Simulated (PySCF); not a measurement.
NMR shielding calculation, with input and output: CH9NSi3

System: CH9NSi3.
Method: GIAO PBE0/def2-TZVP NMR shielding, non-relativistic, gas phase (PySCF 2.14.0).

The geometry comes from this level: PBE0-D3(BJ)/def2-SVP. Figures and captions count atoms from 1; the log counts them from 0 in places.

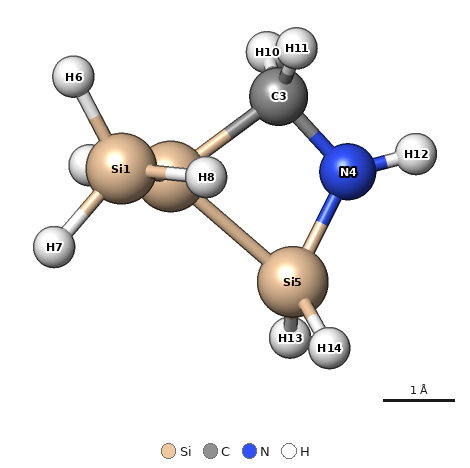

The structure (ball-and-stick view, seen at a tilt; atoms are numbered from 1 in the order of the input). Bond lengths as drawn: C–H 1.11 Å, C–N 1.46 Å, C–Si 1.94 Å, H–N 1.01 Å, H–Si 1.50 Å, N–Si 1.74 Å and Si–Si 2.34 Å.

## Results in brief

```json
{"quantity": "outcome", "value": "converged"}
{"quantity": "total energy", "value": "−966.321047 hartree"}
{"quantity": "HOMO", "value": "−6.75 eV"}
{"quantity": "LUMO", "value": "−0.40 eV"}
{"quantity": "dipole moment", "value": "1.06 D"}
{"quantity": "isotropic shielding, Si", "value": "354.7 to 438.0 ppm"}
{"quantity": "isotropic shielding, C", "value": "147.4 ppm"}
{"quantity": "isotropic shielding, N", "value": "237.7 ppm"}
{"quantity": "isotropic shielding, H", "value": "25.4 to 31.6 ppm"}
{"quantity": "hardware", "value": "1 CPU thread, shared host"}
{"quantity": "wall time", "value": "30 s"}
{"quantity": "peak memory", "value": "0.97 GiB"}
```

## Input
```
{"job": {"kind": "nmr", "xc": "PBE0", "basis": "def2-TZVP", "pop": true}, "charge": 0, "multiplicity": 1}
Si     2.282048     0.661900     0.772005
Si     0.529481    -0.419569    -0.333778
C     -0.760604    -1.212485     0.874831
N     -1.859653    -0.292671     0.602836
Si    -1.427922     0.806613    -0.678945
H      3.222351    -0.320896     1.397985
H      3.061927     1.521342    -0.171989
H      1.710960     1.525211     1.852144
H      1.035462    -1.336760    -1.402495
H     -0.979201    -2.264791     0.609041
H     -0.429877    -1.201949     1.930698
H     -2.727324    -0.404460     1.115581
H     -2.185064     0.661764    -1.967172
H     -1.477415     2.264331    -0.327675
```

The first line tells a small driver script what to run in PySCF; the rest is the geometry in Å.

Launch command:
```bash
OMP_NUM_THREADS=1 python <driver script> task.json out
```

## The program's output
```
coarse grid: 12600 points
cycle   1  E = -966.2927939936  dE =  1.444e-01  |g| = 3.985e-01  |ddm| = 2.712e+00
cycle   2  E = -966.2452223486  dE =  4.757e-02  |g| = 5.948e-01  |ddm| = 7.969e-01
cycle   3  E = -966.3274827109  dE = -8.226e-02  |g| = 5.923e-02  |ddm| = 5.613e-01
cycle   4  E = -966.3282138544  dE = -7.311e-04  |g| = 1.550e-02  |ddm| = 5.262e-02
cycle   5  E = -966.3282511467  dE = -3.729e-05  |g| = 8.193e-03  |ddm| = 1.416e-02
cycle   6  E = -966.3282670636  dE = -1.592e-05  |g| = 6.973e-04  |ddm| = 5.478e-03
cycle   7  E = -966.3282671877  dE = -1.241e-07  |g| = 2.175e-04  |ddm| = 6.739e-04
final grid: 106328 points
cycle   8  E = -966.3210385855  dE = -2.504e-05  |g| = 6.009e-03  |ddm| = 2.720e-02
cycle   9  E = -966.3210274396  dE =  1.115e-05  |g| = 9.018e-03  |ddm| = 1.078e-02
cycle  10  E = -966.3210467483  dE = -1.931e-05  |g| = 6.460e-04  |ddm| = 7.080e-03
cycle  11  E = -966.3210468378  dE = -8.955e-08  |g| = 2.320e-04  |ddm| = 6.215e-04
cycle  12  E = -966.3210468492  dE = -1.135e-08  |g| = 5.663e-05  |ddm| = 1.686e-04
cycle  13  E = -966.3210468501  dE = -8.881e-10  |g| = 1.254e-05  |ddm| = 5.032e-05
```

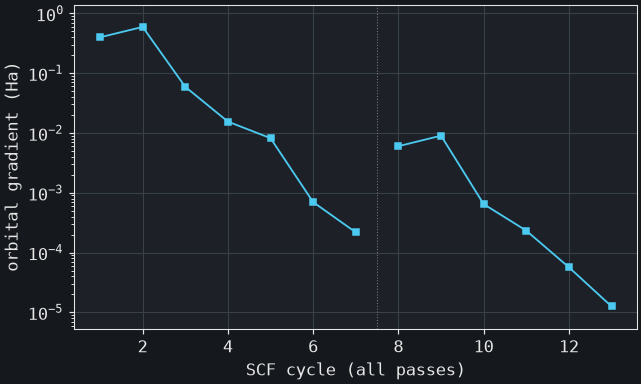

Convergence of the self-consistent field: orbital gradient against the SCF cycle. The dotted line marks the change from a coarse to the final integration grid. The first 7 cycles use a coarse grid, the final grid takes over at cycle 8, and the field converges after 13 cycles in all.

```
converged SCF energy = -966.3210468501

GIAO shielding tensors (ppm)
atom      isotropic    diamagn.    paramagn.     s11        s22        s33       span
  0 Si     437.973     879.766    -441.793    430.435    435.567    447.917     17.483
  1 Si     385.420     878.619    -493.199    340.455    357.006    458.799    118.344
  2 C      147.389     242.722     -95.332    123.482    129.448    189.238     65.756
  3 N      237.663     309.552     -71.889    186.960    225.945    300.084    113.124
  4 Si     354.725     877.885    -523.160    291.596    323.907    448.672    157.076
  5 H       27.437      28.585      -1.148     24.571     25.205     32.535      7.965
  6 H       27.515      28.664      -1.150     24.747     25.181     32.617      7.870
  7 H       27.426      29.353      -1.926     24.521     25.828     31.930      7.409
  8 H       26.562      29.422      -2.860     23.525     25.276     30.885      7.361
  9 H       27.998      29.293      -1.295     24.150     26.396     33.449      9.299
 10 H       28.215      30.100      -1.885     24.730     26.691     33.223      8.493
 11 H       31.646      29.140       2.507     22.593     29.035     43.310     20.717
 12 H       25.428      28.760      -3.333     22.585     23.372     30.327      7.742
 13 H       25.623      29.296      -3.673     23.099     23.524     30.247      7.148
```

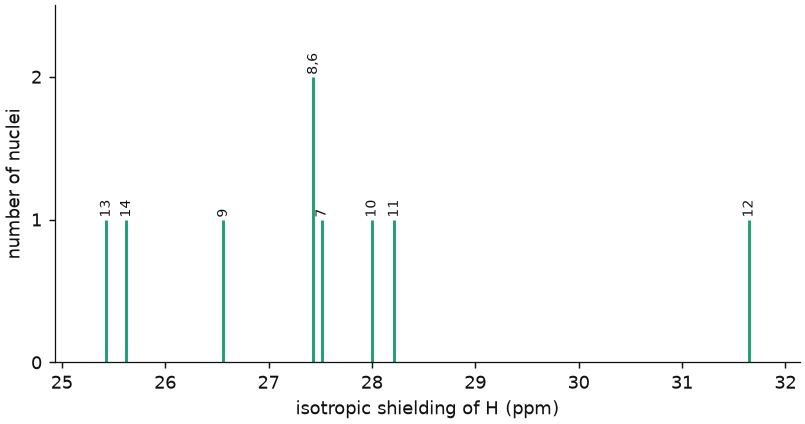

Isotropic shieldings of the hydrogen nuclei in this fixed geometry, labelled by atom number; shielding grows to the right, so chemical shift grows to the left. The least shielded is H13 (25.4 ppm), the most shielded H12 (31.6 ppm).

Hardware used: one thread of Arm Neoverse V1. The machine was shared with other jobs.
